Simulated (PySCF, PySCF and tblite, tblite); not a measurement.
**C5H8O2: telling isomers apart by computed NMR**

Can the signals of one isomer of C5H8O2 be assigned among several candidates?

Computed with tblite 0.8.0 (tight binding) and PySCF 2.14.0 (DFT, with response routines of our own); each step states its level. Atoms count from 0 throughout.

## 1. The starting structure

15 atoms, charge 0, multiplicity 1; geometry from: MMFF94s geometry. This is the first candidate.

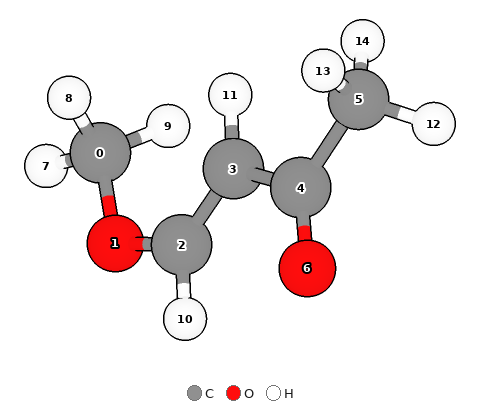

The starting geometry (carbon grey, oxygen red, hydrogen white), atoms numbered.

## 2. GFN2-xTB relaxation, isomer A, conformer 1

The job: settings as JSON, then the geometry in Å.

```
{"job": {"xc": "GFN2-xTB", "basis": "xTB", "kind": "relax"}, "charge": 0, "multiplicity": 1}
C     -2.630600    -0.255100     0.583100
O     -1.732000     0.035600     1.628800
C     -0.394800     0.147900     1.314100
C      0.180400     0.046400     0.101900
C      1.654800     0.210400    -0.000700
C      2.247800     0.058700    -1.384700
O      2.355100     0.493400     0.959900
H     -3.637100    -0.310400     1.017900
H     -2.633500     0.548100    -0.158600
H     -2.413700    -1.216600     0.121200
H      0.156900     0.365300     2.213300
H     -0.369800    -0.177400    -0.794600
H      3.181300    -0.504000    -1.296600
H      2.452500     1.047900    -1.805800
H      1.578400    -0.482100    -2.045200
```

Launch:

```bash
$ OMP_NUM_THREADS=1 python ens_run.py task.json out
```

This one command runs the whole study; its stages follow in the order run.

The log of the run:

```text
step      E/eV     max force
  0    -622.50779    1.603
  1    -622.55427    0.746
  2    -622.56290    0.417
  3    -622.57103    0.241
  4    -622.57613    0.138
  5    -622.57774    0.131
  6    -622.57996    0.094
  7    -622.58069    0.082
  8    -622.58138    0.070
  9    -622.58196    0.075
 10    -622.58254    0.058
 11    -622.58288    0.038
 12    -622.58288    0.039
 13    -622.58300    0.031
 14    -622.58321    0.045
 15    -622.58329    0.047
 16    -622.58342    0.038
 17    -622.58357    0.027
 18    -622.58367    0.031
 19    -622.58382    0.031
 20    -622.58396    0.039
 21    -622.58407    0.026
 22    -622.58420    0.035
 23    -622.58439    0.043
 24    -622.58462    0.047
 25    -622.58485    0.052
 26    -622.58509    0.046
 27    -622.58537    0.047
 28    -622.58572    0.060
 29    -622.58616    0.066
 30    -622.58675    0.065
 31    -622.58768    0.076
 32    -622.58903    0.110
 33    -622.59042    0.115
 34    -622.59136    0.130
 35    -622.59269    0.131
 36    -622.59369    0.077
 37    -622.59508    0.082
 38    -622.59573    0.086
 39    -622.59653    0.076
 40    -622.59713    0.053
 41    -622.59771    0.073
 42    -622.59820    0.095
 43    -622.59873    0.060
 44    -622.59928    0.064
 45    -622.59955    0.054
 46    -622.59996    0.051
 47    -622.60038    0.042
 48    -622.60072    0.045
 49    -622.60096    0.045
 50    -622.60117    0.044
 51    -622.60150    0.049
 52    -622.60201    0.049
 53    -622.60229    0.049
 54    -622.60259    0.053
 55    -622.60303    0.066
 56    -622.60369    0.073
 57    -622.60457    0.093
 58    -622.60556    0.093
 59    -622.60641    0.068
 60    -622.60652    0.118
 61    -622.60727    0.055
 62    -622.60756    0.041
 63    -622.60802    0.037
 64    -622.60825    0.044
 65    -622.60847    0.029
 66    -622.60857    0.026
 67    -622.60866    0.024
 68    -622.60876    0.023
 69    -622.60886    0.018
 70    -622.60892    0.020
 71    -622.60897    0.021
 72    -622.60902    0.024
 73    -622.60908    0.027
 74    -622.60914    0.029
 75    -622.60922    0.027
 76    -622.60932    0.022
 77    -622.60945    0.024
 78    -622.60957    0.023
 79    -622.60966    0.018
 80    -622.60971    0.022
 81    -622.60975    0.017
 82    -622.60980    0.017
 83    -622.60983    0.015
 84    -622.60984    0.008
 85    -622.60985    0.009
 86    -622.60986    0.010
 87    -622.60987    0.010
 88    -622.60988    0.008
 89    -622.60988    0.008
 90    -622.60989    0.008
 91    -622.60990    0.008
 92    -622.60991    0.008
 93    -622.60992    0.013
 94    -622.60993    0.015
 95    -622.60996    0.013
 96    -622.60998    0.011
 97    -622.61001    0.008
 98    -622.61002    0.009
 99    -622.61003    0.010
100    -622.61004    0.007
101    -622.61004    0.004
```

The energy fell by 0.102 eV, and the atoms moved 0.31 Å (root mean square).

**GFN2-xTB relaxation, isomer A, conformer 2**

The job: settings as JSON, then the geometry in Å.

```
{"job": {"xc": "GFN2-xTB", "basis": "xTB", "kind": "relax"}, "charge": 0, "multiplicity": 1}
C      3.116000     0.161300    -0.287500
O      1.880800    -0.081100    -0.987600
C      0.798000     0.081400    -0.172000
C     -0.447100    -0.138700    -0.636000
C     -1.617800     0.047300     0.274000
C     -2.983100    -0.225000    -0.317800
O     -1.479500     0.404800     1.432500
H      3.157300     1.206100     0.066800
H      3.232200    -0.531600     0.554800
H      3.928300     0.000800    -0.981700
H      0.988100     0.416400     0.834500
H     -0.623000    -0.480500    -1.641200
H     -3.372300    -1.155500     0.111400
H     -2.932300    -0.310800    -1.407000
H     -3.649900     0.613200    -0.064800
```

The log of the run:

```text
step      E/eV     max force
  0    -622.43055    1.440
  1    -622.48507    0.431
  2    -622.49673    0.294
  3    -622.50413    0.193
  4    -622.50768    0.207
  5    -622.51082    0.213
  6    -622.51336    0.119
  7    -622.51483    0.102
  8    -622.51606    0.099
  9    -622.51747    0.109
 10    -622.51857    0.082
 11    -622.51918    0.041
 12    -622.51942    0.030
 13    -622.51942    0.030
 14    -622.51950    0.027
 15    -622.51967    0.025
 16    -622.51973    0.025
 17    -622.51985    0.031
 18    -622.51994    0.035
 19    -622.52004    0.029
 20    -622.52016    0.030
 21    -622.52031    0.030
 22    -622.52045    0.026
 23    -622.52061    0.031
 24    -622.52084    0.043
 25    -622.52119    0.050
 26    -622.52155    0.047
 27    -622.52181    0.034
 28    -622.52198    0.034
 29    -622.52214    0.045
 30    -622.52236    0.041
 31    -622.52261    0.043
 32    -622.52288    0.041
 33    -622.52323    0.058
 34    -622.52368    0.068
 35    -622.52422    0.060
 36    -622.52476    0.058
 37    -622.52527    0.051
 38    -622.52583    0.074
 39    -622.52645    0.081
 40    -622.52704    0.071
 41    -622.52700    0.127
 42    -622.52782    0.066
 43    -622.52812    0.056
 44    -622.52910    0.064
 45    -622.52953    0.075
 46    -622.53073    0.087
 47    -622.53214    0.113
 48    -622.53446    0.149
 49    -622.53505    0.238
 50    -622.53802    0.194
 51    -622.53983    0.115
 52    -622.54144    0.093
 53    -622.54389    0.090
 54    -622.54484    0.082
 55    -622.54590    0.066
 56    -622.54637    0.048
 57    -622.54670    0.051
 58    -622.54711    0.051
 59    -622.54753    0.055
 60    -622.54786    0.049
 61    -622.54813    0.037
 62    -622.54831    0.029
 63    -622.54843    0.031
 64    -622.54852    0.023
 65    -622.54860    0.027
 66    -622.54869    0.022
 67    -622.54878    0.027
 68    -622.54888    0.029
 69    -622.54899    0.027
 70    -622.54909    0.027
 71    -622.54918    0.024
 72    -622.54928    0.023
 73    -622.54936    0.023
 74    -622.54941    0.014
 75    -622.54944    0.011
 76    -622.54946    0.010
 77    -622.54947    0.013
 78    -622.54950    0.017
 79    -622.54953    0.019
 80    -622.54957    0.019
 81    -622.54962    0.019
 82    -622.54967    0.018
 83    -622.54972    0.018
 84    -622.54978    0.021
 85    -622.54985    0.025
 86    -622.54991    0.018
 87    -622.54997    0.017
 88    -622.55001    0.018
 89    -622.55006    0.019
 90    -622.55011    0.017
 91    -622.55015    0.016
 92    -622.55018    0.013
 93    -622.55019    0.009
 94    -622.55020    0.009
 95    -622.55021    0.006
 96    -622.55022    0.007
 97    -622.55022    0.008
 98    -622.55023    0.008
 99    -622.55025    0.013
100    -622.55028    0.014
101    -622.55032    0.015
102    -622.55037    0.016
103    -622.55041    0.019
104    -622.55046    0.020
105    -622.55050    0.017
106    -622.55054    0.014
107    -622.55057    0.012
108    -622.55059    0.010
109    -622.55060    0.009
110    -622.55061    0.008
111    -622.55062    0.008
112    -622.55063    0.007
113    -622.55064    0.008
114    -622.55064    0.006
115    -622.55065    0.009
116    -622.55066    0.008
117    -622.55067    0.006
118    -622.55067    0.005
119    -622.55068    0.005
120    -622.55068    0.004
121    -622.55068    0.003
```

Gain 0.120 eV; displacement 0.33 Å root mean square.

**GFN2-xTB relaxation, isomer A, conformer 3**

The job: settings as JSON, then the geometry in Å.

```
{"job": {"xc": "GFN2-xTB", "basis": "xTB", "kind": "relax"}, "charge": 0, "multiplicity": 1}
C      2.658800     0.213100     0.481400
O      1.466400     0.796000     1.026700
C      0.286100     0.458900     0.455900
C      0.047600    -0.336200    -0.601200
C     -1.308700    -0.624500    -1.129500
C     -2.522600     0.015300    -0.510500
O     -1.406000    -1.376800    -2.105700
H      3.511900     0.583200     1.064100
H      2.631300    -0.879100     0.562400
H      2.782100     0.528400    -0.553500
H     -0.510100     0.980400     0.991400
H      0.839600    -0.858700    -1.120000
H     -3.420600    -0.306700    -1.033100
H     -2.446500     1.103700    -0.584100
H     -2.613600    -0.289000     0.537100
```

The log of the run:

```text
step      E/eV     max force
  0    -622.48199    1.708
  1    -622.50544    1.709
  2    -622.52763    0.299
  3    -622.53305    0.245
  4    -622.53988    0.154
  5    -622.54211    0.142
  6    -622.54511    0.125
  7    -622.54672    0.090
  8    -622.54767    0.066
  9    -622.54819    0.050
 10    -622.54858    0.054
 11    -622.54892    0.049
 12    -622.54928    0.056
 13    -622.54968    0.052
 14    -622.55012    0.059
 15    -622.55058    0.054
 16    -622.55098    0.045
 17    -622.55124    0.036
 18    -622.55124    0.036
 19    -622.55134    0.034
 20    -622.55152    0.032
 21    -622.55156    0.035
 22    -622.55162    0.025
 23    -622.55168    0.013
 24    -622.55169    0.013
 25    -622.55171    0.013
 26    -622.55173    0.008
 27    -622.55174    0.009
 28    -622.55175    0.010
 29    -622.55176    0.010
 30    -622.55177    0.008
 31    -622.55178    0.007
 32    -622.55179    0.009
 33    -622.55180    0.006
 34    -622.55180    0.006
 35    -622.55181    0.005
 36    -622.55181    0.004
```

Gain 0.070 eV; displacement 0.04 Å root mean square.

## 3. Shieldings, isomer A, conformer 1: PBE0/pcSseg-1 in acetone

The job: settings as JSON, then the geometry in Å.

```
{"job": {"xc": "PBE0", "basis": "pcSseg-1", "solvent": "acetone", "kind": "nmr", "pop": true}, "charge": 0, "multiplicity": 1}
C     -2.616489    -0.164173     0.550620
O     -1.702274     0.015638     1.612788
C     -0.405679     0.090855     1.317679
C      0.201618     0.023348     0.124152
C      1.658222     0.135182     0.042473
C      2.211014     0.050075    -1.362543
O      2.370896     0.284442     1.012867
H     -3.605666    -0.186775     1.003634
H     -2.557973     0.662694    -0.162642
H     -2.430224    -1.106599     0.028042
H      0.194027     0.227473     2.209998
H     -0.338630    -0.110783    -0.799517
H      3.293856     0.134621    -1.342780
H      1.794727     0.851931    -1.969260
H      1.928162    -0.899939    -1.811576
```

The log of the run:

```text
coarse grid: 12568 points
cycle   1  E = -345.1427943721  dE =  1.017e+00  |g| = 8.527e-01  |ddm| = 3.382e+00
cycle   2  E = -344.8543311528  dE =  2.885e-01  |g| = 1.498e+00  |ddm| = 2.527e+00
cycle   3  E = -345.2740559346  dE = -4.197e-01  |g| = 1.808e-01  |ddm| = 1.934e+00
cycle   4  E = -345.2805759849  dE = -6.520e-03  |g| = 5.982e-02  |ddm| = 1.749e-01
cycle   5  E = -345.2812265825  dE = -6.506e-04  |g| = 1.863e-02  |ddm| = 4.732e-02
cycle   6  E = -345.2812966193  dE = -7.004e-05  |g| = 4.413e-03  |ddm| = 1.368e-02
cycle   7  E = -345.2812999684  dE = -3.349e-06  |g| = 1.443e-03  |ddm| = 3.780e-03
final grid: 121432 points
cycle   8  E = -345.3439137899  dE = -2.701e-05  |g| = 1.589e-02  |ddm| = 4.048e-02
cycle   9  E = -345.3438188236  dE =  9.497e-05  |g| = 2.776e-02  |ddm| = 3.136e-02
cycle  10  E = -345.3439607471  dE = -1.419e-04  |g| = 2.316e-03  |ddm| = 2.172e-02
cycle  11  E = -345.3439618354  dE = -1.088e-06  |g| = 3.443e-04  |ddm| = 1.904e-03
cycle  12  E = -345.3439618493  dE = -1.398e-08  |g| = 2.007e-04  |ddm| = 3.524e-04
cycle  13  E = -345.3439618565  dE = -7.197e-09  |g| = 4.207e-05  |ddm| = 1.897e-04
cycle  14  E = -345.3439618569  dE = -3.780e-10  |g| = 1.259e-05  |ddm| = 4.900e-05
converged SCF energy = -345.3439618569

GIAO shielding tensors (ppm)
atom      isotropic    diamagn.    paramagn.     s11        s22        s33       span
  0 C      129.232     248.049    -118.818     98.127    108.975    180.593     82.465
  1 O      197.115     394.396    -197.281     68.165    185.126    338.053    269.889
  2 C       15.133     253.675    -238.542    -86.081     24.612    106.868    192.949
  3 C       81.889     263.931    -182.042     -2.345     91.768    156.243    158.589
  4 C      -15.926     247.114    -263.040    -94.424    -59.012    105.657    200.081
  5 C      152.859     251.395     -98.537    130.502    136.747    191.327     60.825
  6 O     -197.693     402.925    -600.618   -660.090   -301.034    368.046   1028.136
  7 H       27.309      27.468      -0.160     23.350     25.960     32.617      9.267
  8 H       27.864      30.630      -2.766     24.858     25.913     32.822      7.964
  9 H       27.871      30.568      -2.697     24.900     25.834     32.879      7.979
 10 H       23.787      31.528      -7.741     20.646     23.451     27.264      6.618
 11 H       25.959      36.647     -10.688     21.959     23.867     32.052     10.093
 12 H       29.982      27.874       2.107     26.798     28.260     34.887      8.089
 13 H       29.101      29.581      -0.480     25.968     28.788     32.547      6.578
 14 H       29.102      29.599      -0.497     25.959     28.819     32.528      6.569
```

Wall time 15 s (1 thread of Arm Neoverse V2, shared host); peak memory 0.84 GiB.

In short: HOMO -7.16 eV, LUMO -1.08 eV; dipole 5.64 D.

## 4. Shieldings, isomer A, conformer 2: PBE0/pcSseg-1 in acetone

The job: settings as JSON, then the geometry in Å.

```
{"job": {"xc": "PBE0", "basis": "pcSseg-1", "solvent": "acetone", "kind": "nmr", "pop": false}, "charge": 0, "multiplicity": 1}
C      3.112103     0.109705    -0.279741
O      1.870863    -0.221763    -0.867072
C      0.777572     0.083907    -0.161304
C     -0.466833    -0.191270    -0.575878
C     -1.613735     0.176382     0.251562
C     -2.952582    -0.215248    -0.328492
O     -1.507712     0.747469     1.318167
H      3.175574     1.180642    -0.066639
H      3.270686    -0.451365     0.645997
H      3.876886    -0.162748    -1.004551
H      0.916555     0.581815     0.794846
H     -0.639472    -0.686027    -1.517702
H     -2.986073    -1.293151    -0.472370
H     -3.084434     0.260985    -1.297674
H     -3.753809     0.088655     0.339258
```

The log of the run:

```text
coarse grid: 12568 points
cycle   1  E = -345.1383382292  dE =  1.011e+00  |g| = 8.605e-01  |ddm| = 3.407e+00
cycle   2  E = -344.8478481307  dE =  2.905e-01  |g| = 1.504e+00  |ddm| = 2.486e+00
cycle   3  E = -345.2718443379  dE = -4.240e-01  |g| = 1.854e-01  |ddm| = 1.907e+00
cycle   4  E = -345.2786088869  dE = -6.765e-03  |g| = 6.261e-02  |ddm| = 1.825e-01
cycle   5  E = -345.2792906545  dE = -6.818e-04  |g| = 1.996e-02  |ddm| = 4.865e-02
cycle   6  E = -345.2793694476  dE = -7.879e-05  |g| = 4.389e-03  |ddm| = 1.396e-02
cycle   7  E = -345.2793726015  dE = -3.154e-06  |g| = 1.630e-03  |ddm| = 3.774e-03
final grid: 121432 points
cycle   8  E = -345.3417627959  dE = -1.179e-05  |g| = 1.554e-02  |ddm| = 2.831e-02
cycle   9  E = -345.3416731627  dE =  8.963e-05  |g| = 2.705e-02  |ddm| = 2.992e-02
cycle  10  E = -345.3418072331  dE = -1.341e-04  |g| = 2.223e-03  |ddm| = 2.063e-02
cycle  11  E = -345.3418082264  dE = -9.934e-07  |g| = 3.294e-04  |ddm| = 1.755e-03
cycle  12  E = -345.3418082420  dE = -1.559e-08  |g| = 1.524e-04  |ddm| = 3.058e-04
cycle  13  E = -345.3418082461  dE = -4.078e-09  |g| = 4.009e-05  |ddm| = 1.482e-04
cycle  14  E = -345.3418082465  dE = -3.686e-10  |g| = 9.274e-06  |ddm| = 4.300e-05
converged SCF energy = -345.3418082465

GIAO shielding tensors (ppm)
atom      isotropic    diamagn.    paramagn.     s11        s22        s33       span
  0 C      125.227     243.620    -118.393     91.238     99.107    185.335     94.096
  1 O      206.506     397.253    -190.747     56.652    248.280    314.585    257.933
  2 C       12.590     257.737    -245.147    -77.492     18.734     96.528    174.020
  3 C       77.288     260.376    -183.088    -10.299     97.696    144.467    154.767
  4 C      -16.467     246.903    -263.370    -93.066    -62.305    105.969    199.035
  5 C      152.949     251.398     -98.448    131.001    136.414    191.433     60.432
  6 O     -198.136     406.711    -604.847   -661.440   -297.766    364.797   1026.237
  7 H       27.583      28.107      -0.524     24.438     25.498     32.813      8.375
  8 H       27.567      28.301      -0.733     24.370     25.414     32.918      8.548
  9 H       27.484      26.831       0.653     23.831     25.715     32.906      9.075
 10 H       23.860      34.606     -10.747     21.662     21.743     28.174      6.512
 11 H       25.786      34.974      -9.188     22.200     24.217     30.941      8.741
 12 H       29.162      28.973       0.189     26.104     28.707     32.674      6.570
 13 H       29.164      28.686       0.478     26.101     28.696     32.695      6.595
 14 H       29.992      27.787       2.205     26.780     28.345     34.850      8.070
```

It took 13 s on 1 thread of Arm Neoverse V2, shared host; peak memory 0.86 GiB.

In short: HOMO -7.01 eV, LUMO -1.16 eV; dipole 3.74 D.

[end of part 1 of 4]
